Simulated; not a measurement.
# Run report: AlAs, single-point calculation

The run: single-point calculation of AlAs (slab, 4 atoms in the cell). Method and program: DFT, PBE, dispersion d3bj, plane waves, PAW (unnamed code).

The run did not end well.

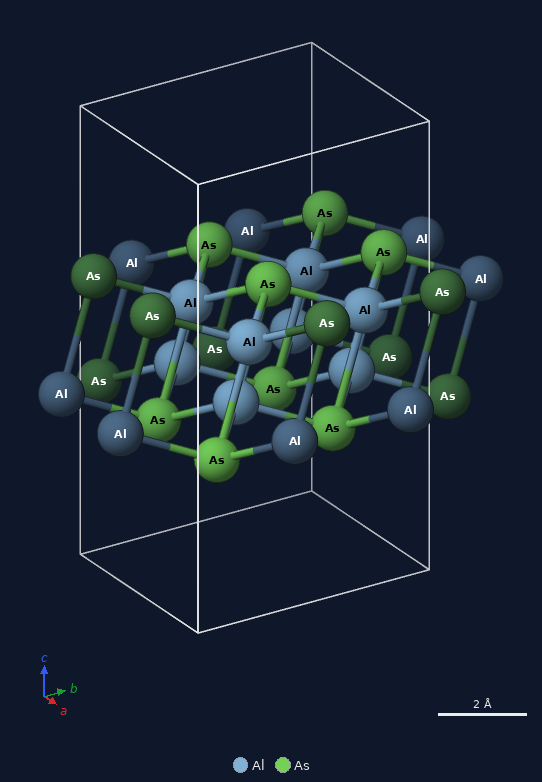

Figure 1. The structure as given in the input (ball-and-stick view of the 2 × 2 repeat of the cell, with the vacuum cut short, seen slightly off an axis; neighbours outside the cell are drawn fainter). An atom can appear more than once, as a periodic image.

What the run reported:

- outcome: stopped at the time limit
- hardware: 1 thread of Intel Xeon (Sapphire Rapids), 32 GiB of memory available, shared host
- wall time: 50 s
- peak memory: 2 GiB

Diagnosis:

Settings chosen away from the usual ones: hamiltonian.pseudopotentials set to {"kind": "paw", "source": "jth"}; scf.n_extra_bands set to 32; basis.ecutwfc removed. The run was cut off by its time limit, so the output is incomplete.

The input:
```yaml
crystal:
  lattice:
    - [4.0381638297, 0.0, 0.0]
    - [-2.0190819148, 3.4971524611, 0.0]
    - [0.0, 0.0, 18.4172773816]
  atoms:
    - { symbol: Al, position: [0.3333333334, 0.6666666667, 0.2876727247] }
    - { symbol: As, position: [0.6666666667, 0.3333333333, 0.244335789] }
    - { symbol: Al, position: [0.7777777778, 0.5555555556, 0.3907419174] }
    - { symbol: As, position: [0.4444444445, 0.8888888889, 0.434089925] }
kpoints:
  mp_grid: { grid: [9, 9, 1] }
hamiltonian:
  xc: pbe
  pseudopotentials: { kind: paw, source: jth }
  dispersion: d3bj
scf:
  occupations: { method: gaussian, width: 0.05 }
  n_extra_bands: 32
output:
  forces: true
  eigenvalues: true
efield:
  axis: 3
  dipole_correction: true
  ramp_width: 0.04
```

Launch command:
```bash
dft run input.yaml --threads 1 --pin off --max-ram 3072MiB --backend cpu --events-out ev --progress --plain --runs-dir out
```

The program's output:
```
Warning: [file] the checks of this Al dataset prove no rule for summing its radial tables, as where they were carried onto another mesh than they were made on, and Gregory's rule is taken, under which a leading mesh point left out moves its sums only by what lay on the interval it spanned. That does not make them correct, and they differ from Quantum ESPRESSO's on this file; a re-export a fraction of a mesh step off can move them. hamiltonian.pseudopotentials.radial_quadrature: simpson_from_first_knot sums it by `pw.x`'s rule; on a PAW file no value gives `pw.x`'s numbers. What more to know: hamiltonian.pseudopotentials.radial_quadrature, in the input reference
Warning: [file] the checks of this As dataset prove no rule for summing its radial tables, as where they were carried onto another mesh than they were made on, and Gregory's rule is taken, under which a leading mesh point left out moves its sums only by what lay on the interval it spanned. That does not make them correct, and they differ from Quantum ESPRESSO's on this file; a re-export a fraction of a mesh step off can move them. hamiltonian.pseudopotentials.radial_quadrature: simpson_from_first_knot sums it by `pw.x`'s rule; on a PAW file no value gives `pw.x`'s numbers. What more to know: hamiltonian.pseudopotentials.radial_quadrature, in the input reference
scf.n_extra_bands = 32 over 18 filled bands (N_el = 36.0): the run solves 50 bands
Engine: dft, x86_64-unknown-linux-gnu
Pseudopotentials: kind: paw
Pseudopotential: Al, paw, valence charge 3, recommended cutoff 570 eV (normal), Al.paw
Pseudopotential: As, paw, valence charge 15, recommended cutoff 1350 eV (normal), As.paw
Functional definition: PBE
  parameter kappa = 0.804
  parameter beta = 0.06672455060314922
  exchange = pbe_x(kappa = kappa, mu = beta*pi^2/3)
  correlation = pbe_c(beta = beta)
Crystal: 4 atoms, lattice volume = 260.090 Å³
Basis set: ecut = 1350 eV, 29199 PW (Γ), exchange–correlation on 100×100×450 points (8 copies of the dense FFT grid, shifted against one another)
Bands: 50, of which v1, the nominal top of the filled ones, is band 18 counted from 1 (17 counted from 0)
Symmetry: 2 space group operations
Space group: Cm (ITA 8), of the structure as read, at distance tolerance 6.4e-5 Å
k-points: 25 of 81 (time reversal used)
Non-local potential: Al, projectors of the file, l = 0: 2, l = 1: 2
Non-local potential: As, projectors of the file, l = 0: 2, l = 1: 2, l = 2: 2
PAW form: soft (Blöchl's): semilocal exchange-correlation on the pseudo side does not see the compensation charge
PAW one-centre angular grid: Al, 110 points (default); XC on 64 Gauss nodes
PAW one-centre angular grid: As, 590 points (default); XC on 64 Gauss nodes
Initial density: superposition of atomic densities (neutral atoms: chi_scale 0, normalization atom)
Initial wavefunctions: pseudopotential atomic-orbital guess
Functional: x = pbe(κ = 0.804, μ = 0.2195149727645171), c = pbe(β = 0.06672455060314922)
SCF iter   1: F=—  HF=-10785.338501 eV  |F-HF|=—  |Δ(HF+E_count)|=         —  Δρ=2.06e-2  dr2=1.57e0  ethr=3.10e-3  p=-0.000 e·Å  D=-7.94e-8 V/Å  ΔV_dip=0.00 eV  dr2_dipole=1.29e-8  V_vac-E_F(+/−)=6.28/6.28 eV  ⟨swp⟩=9.8  Hψ=9462  notcnv=0  defer=418
efield: sawtooth ramp at fractional position 0.8192 (placed from the atoms, in the widest stretch of the axis that holds none; the zero of the levels goes with the place), width 0.0400; the density the first Hamiltonian is built on has a dipole p = -0.000 e·Å; the dipole correction subtracts the counter field D = -7.94e-8 V/Å, which shifts the + side's vacuum level by +0.00 eV against the − side's; the planar-averaged density in the ramp window peaks in size at 3.5e-7 e/Å³
preconditioner: auto → Resta (q_TF=auto, 1.962 Å⁻¹)  ε∞=1.4  [insulator: Δε(μ)=1.265 eV  Ē_g=15.053 eV  σ=0.050 eV  W_gap=1.00  n_scr=40 (ndim 8)  ℏωp=9.2 eV  f_vac=0.595  D(μ)=0.00/eV (n_scr^D=0)  ε∞_Penn≈1.4  vacuum switching on, ρ_ref=1.6e-2 e/Å³]
SCF iter   2: F=—  HF=-10784.963567 eV  |F-HF|=—  |Δ(HF+E_count)|=   3.75e-1  Δρ=9.25e-3  dr2=2.02e-1  ethr=3.10e-3  p=-0.000 e·Å  D=-5.05e-5 V/Å  ΔV_dip=0.00 eV  dr2_dipole=7.57e-8  V_vac-E_F(+/−)=5.39/5.39 eV  ⟨swp⟩=2.1  Hψ=1634  notcnv=0  defer=662
SCF iter   3: F=—  HF=-10784.945087 eV  |F-HF|=—  |Δ(HF+E_count)|=   1.85e-2  Δρ=2.45e-3  dr2=1.80e-2  ethr=5.60e-4  p=0.000 e·Å  D=1.56e-4 V/Å  ΔV_dip=-0.00 eV  dr2_dipole=2.08e-6  V_vac-E_F(+/−)=5.01/5.02 eV  ⟨swp⟩=2.6  Hψ=857  notcnv=0  defer=666
SCF iter   4: F=—  HF=-10784.947287 eV  |F-HF|=—  |Δ(HF+E_count)|=   2.20e-3  Δρ=9.02e-4  dr2=1.00e-2  ethr=4.99e-5  p=-0.001 e·Å  D=-7.86e-4 V/Å  ΔV_dip=0.01 eV  dr2_dipole=4.18e-5  V_vac-E_F(+/−)=5.06/5.05 eV  ⟨swp⟩=2.0  Hψ=911  notcnv=0  defer=666
SCF iter   5: F=—  HF=-10784.945352 eV  |F-HF|=—  |Δ(HF+E_count)|=   1.94e-3  Δρ=2.86e-4  dr2=3.35e-4  ethr=2.78e-5  p=0.001 e·Å  D=9.83e-4 V/Å  ΔV_dip=-0.02 eV  dr2_dipole=6.97e-5  V_vac-E_F(+/−)=4.97/4.98 eV  ⟨swp⟩=2.0  Hψ=791  notcnv=0  defer=666
SCF iter   6: F=—  HF=-10784.945730 eV  |F-HF|=—  |Δ(HF+E_count)|=   3.78e-4  Δρ=2.88e-4  dr2=2.65e-3  ethr=9.29e-7  p=-0.006 e·Å  D=-3.95e-3 V/Å  ΔV_dip=0.07 eV  dr2_dipole=1.07e-3  V_vac-E_F(+/−)=5.02/4.94 eV  ⟨swp⟩=3.5  Hψ=1198  notcnv=0  defer=666
```

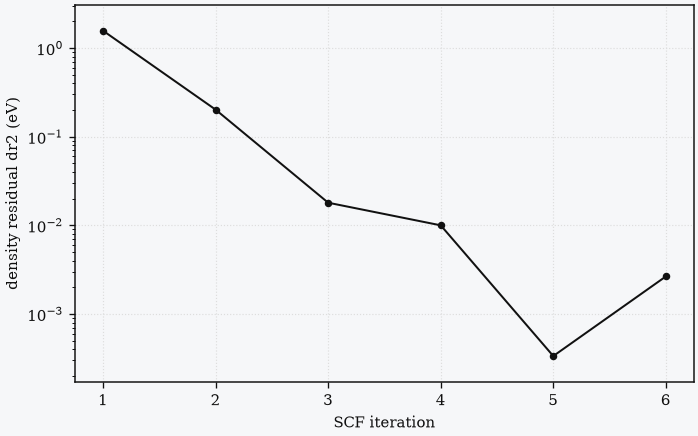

Figure 2. Convergence of the self-consistent field: density residual dr2 against the SCF iteration. The run ended after 6 iterations.

```
Error: SIGTERM received: cancelled by the caller after 6 completed SCF iterations
```
